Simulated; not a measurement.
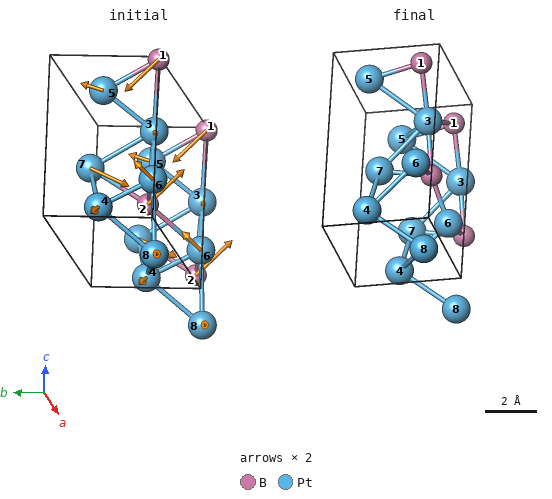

The structure of crystalline BPt₃ (built on the BiF3 (D0_3)_225 type) (coarse preliminary run) before (left) and after (right) a relaxation, at one scale. The orange arrows give the displacements (the part carried along by the change of the cell is left out), magnified 2 times.

A ball-and-stick model of the cell of the calculation, reduced to other axes, repeated 2 × 1 × 1 with one cell outlined, seen from a free direction. Lengths and directions refer to the drawn axes.

Method: DFT PBE, scalar-relativistic, plane waves, PAW. Settings: plane-wave cutoff 420 eV; k-point mesh 6 × 6 × 6; occupations gaussian; smearing width 0.1 eV; no spin polarisation; cell and atoms relaxed; force threshold 0.015 eV/Å; at most 120 steps.

> Describe what moved and what it gained.

The run was cut off at its time limit before the relaxation converged, so the last structure is only a point on the way. After 7 geometry steps the energy has fallen by 6.549 eV per cell of the calculation. The largest force component goes from 4.7 to 0.24 eV/Å. Pressure: 15.78 GPa at the start and 0.46 GPa at the end. B2 moves most relative to the cell: 1.03 Å roughly along [−2 −3 1]. By element the largest moves are B 1.03 Å, Pt 0.90 Å. Cell: a 4.265 → 3.498 Å (−18.0 %), b 4.361 → 4.259 Å (−2.3 %), c 7.338 → 8.241 Å (+12.3 %), α 92.1° → 94.1°, β 105.6° → 102.6°, γ 118.5° → 104.7°. Volume +1.3 %. Near-neighbour distances that change, for instance: Pt5–Pt7 2.821 → 4.420 Å, B1–Pt6 2.763 → 3.731 Å, B2–Pt6 2.884 → 2.031 Å, B1–Pt3 3.047 → 2.304 Å. Bond angles that change, for instance: Pt5–B1–Pt8 169.9° → 119.3°, Pt7–B2–Pt7 114.2° → 157.7°, B2–Pt7–B2 114.2° → 157.7°. The space group stays P1 (No. 1).

Timing: the PBE cell relaxation behind this (8 atoms in its input) was stopped at its time limit after 13 min of wall time on one thread of Arm Neoverse V1, with a peak memory of 0.79 GiB. Command: `dft run input.yaml --threads 1 --pin off --max-ram 2560MiB --backend cpu --events-out ev --progress --plain --runs-dir out`. The host was shared, so the time is rough. The program was a development build.
